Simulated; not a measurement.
# States layer by layer in four layers of 2H-ZrCl₂

The density of states of four layers of 2H-ZrCl₂, projected onto the atoms of each layer (PBE-D3(BJ), 18 × 18 k-points in the plane). Symbols along the top name the layers, the dashed line is the valence edge. The brightest or darkest 1 % of values share one colour.

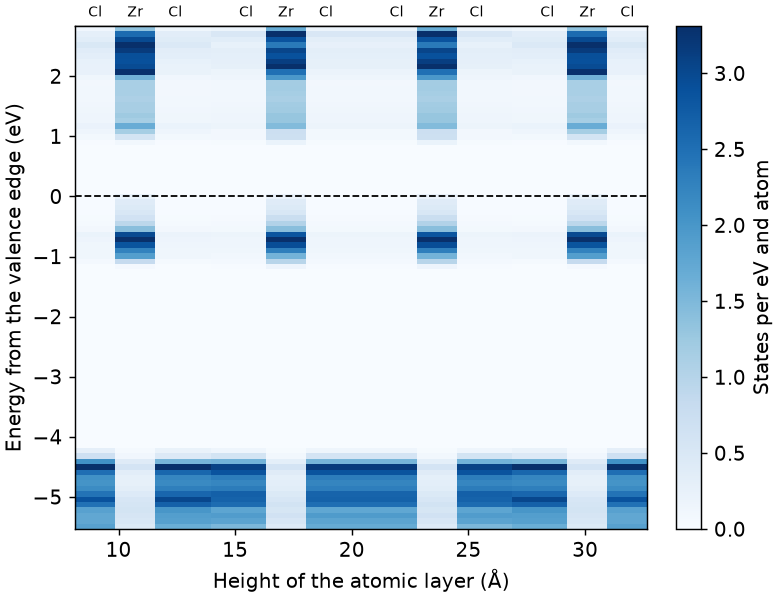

On this mesh of k-points the gap is 0.82 eV, and no layer has states in it. In the top 1 eV of the valence band the Zr layers at 10.7, 17.2, 23.6 and 30.1 Å have the most states per atom (1.52 per eV), in the lowest 1 eV of the conduction band the Zr layers at 10.7, 17.2, 23.6 and 30.1 Å (0.97). Only some of the empty bands were computed, so the map stops below the last of them and may lack states near its top. Whether such a sheet can be made isn't tested here.

Run time: 67 s on 4 threads of Intel Xeon Platinum 8259CL at 2.50GHz (Skylake/Cascade Lake), shared host (SCF, bands and DOS, PBE-D3(BJ), ZrCl2, 12 atoms, k-mesh 18×18×1, cutoff 420 eV).
